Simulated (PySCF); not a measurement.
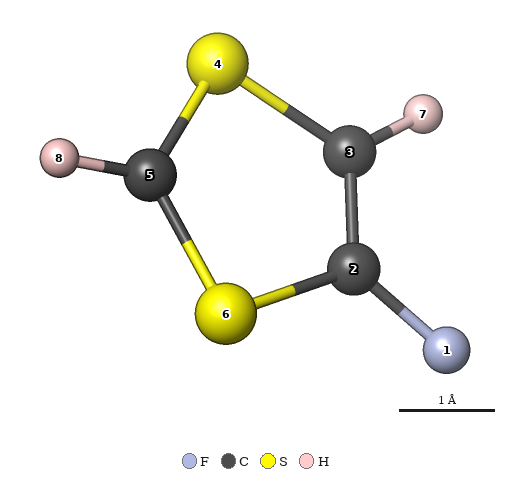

Fig. 1: The structure (ball-and-stick view, seen at a tilt; atoms are numbered from 1 in the order of the input). Bond lengths as drawn: C–C 1.35 Å, C–F 1.31 Å, C–H 1.08 Å and C–S 1.68 to 1.74 Å.

**NMR shielding calculation of C$_{3}$H$_{2}$FS$_{2}$ (charge +1)**

C$_{3}$H$_{2}$FS$_{2}$, charge +1, computed with GIAO X3LYP/def2-SVP NMR shielding, non-relativistic, gas phase (PySCF 2.14.0).

The geometry comes from this level: GFN2-xTB. It belongs to a series of runs on one base structure; here: X3LYP/def2-SVP; grid level 1; aux def2-qzvpp-jkfit. Figures and captions count atoms from 1; the log counts them from 0 in places.

**Input**
```
{"job": {"kind": "nmr", "xc": "X3LYP", "basis": "def2-SVP", "pop": false, "grid": 1, "scf": {"aux": "def2-qzvpp-jkfit"}}, "charge": 1, "multiplicity": 1}
F      2.240538    -0.633123     0.573703
C      1.011168    -0.302003     0.276747
C      0.654754     0.823658    -0.384956
S     -1.022136     1.027927    -0.651203
C     -1.463690    -0.401162     0.109161
S     -0.268270    -1.380892     0.765195
H      1.357635     1.562645    -0.734780
H     -2.500942    -0.687636     0.177048
```

The first line tells a small driver script what to run in PySCF; the rest is the geometry in Å.

Launched with:
```bash
OMP_NUM_THREADS=1 python <driver script> task.json out
```

**Output**
```
final grid: 38416 points
cycle   1  E = -1010.8190324783  dE =  1.472e+00  |g| = 5.265e-01  |ddm| = 3.433e+00
cycle   2  E = -1010.7390814716  dE =  7.995e-02  |g| = 8.591e-01  |ddm| = 1.250e+00
cycle   3  E = -1010.8749703334  dE = -1.359e-01  |g| = 7.782e-02  |ddm| = 7.780e-01
cycle   4  E = -1010.8757176829  dE = -7.473e-04  |g| = 4.741e-02  |ddm| = 1.285e-01
cycle   5  E = -1010.8762957643  dE = -5.781e-04  |g| = 1.760e-02  |ddm| = 6.660e-02
cycle   6  E = -1010.8763757923  dE = -8.003e-05  |g| = 5.092e-03  |ddm| = 2.050e-02
cycle   7  E = -1010.8763827770  dE = -6.985e-06  |g| = 1.215e-03  |ddm| = 6.919e-03
cycle   8  E = -1010.8763832076  dE = -4.306e-07  |g| = 1.793e-04  |ddm| = 1.687e-03
cycle   9  E = -1010.8763832110  dE = -3.376e-09  |g| = 1.623e-04  |ddm| = 4.214e-04
cycle  10  E = -1010.8763832185  dE = -7.474e-09  |g| = 1.499e-05  |ddm| = 1.909e-04
cycle  11  E = -1010.8763832185  dE = -4.479e-11  |g| = 9.382e-06  |ddm| = 2.211e-05
converged SCF energy = -1010.8763832185

GIAO shielding tensors (ppm)
atom      isotropic    diamagn.    paramagn.     s11        s22        s33       span
  0 F      269.336     463.301    -193.966    157.186    226.093    424.728    267.542
  1 C        8.871     252.544    -243.674    -52.700     23.302     56.009    108.709
  2 C       67.592     256.541    -188.949      0.650     46.607    155.520    154.870
  3 S      170.452    1053.734    -883.282    -87.484    153.737    445.103    532.587
  4 C       11.186     256.645    -245.459   -115.223     -7.042    155.824    271.047
  5 S      181.889    1053.463    -871.575    -29.737    116.650    458.753    488.491
  6 H       23.429      29.170      -5.741     19.853     24.909     25.524      5.671
  7 H       22.027      28.010      -5.983     19.700     22.040     24.340      4.639
```

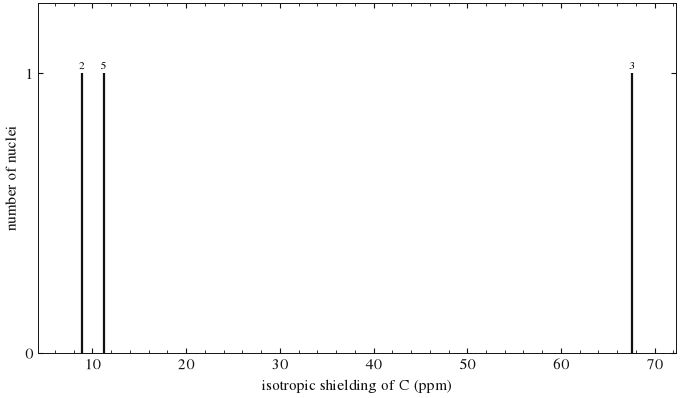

Fig. 2: Isotropic shieldings of the carbon nuclei in this fixed geometry, labelled by atom number; shielding grows to the right, so chemical shift grows to the left. The least shielded is C2 (8.9 ppm), the most shielded C3 (67.6 ppm).

**Results in brief**

- outcome: converged
- total energy: −1010.876383 hartree
- HOMO: −13.33 eV
- LUMO: −8.28 eV
- isotropic shielding, F: 269.3 ppm
- isotropic shielding, C: 8.9 to 67.6 ppm
- isotropic shielding, S: 170.5 to 181.9 ppm
- isotropic shielding, H: 22.0 to 23.4 ppm
- hardware: 1 CPU thread, shared host
- wall time: 3.3 s
- peak memory: 0.46 GiB

**Remarks**

Settings chosen away from the usual ones: X3LYP/def2-SVP; grid level 1; aux def2-qzvpp-jkfit.

Hardware: one thread of Arm Neoverse V2. The machine was shared with other jobs.
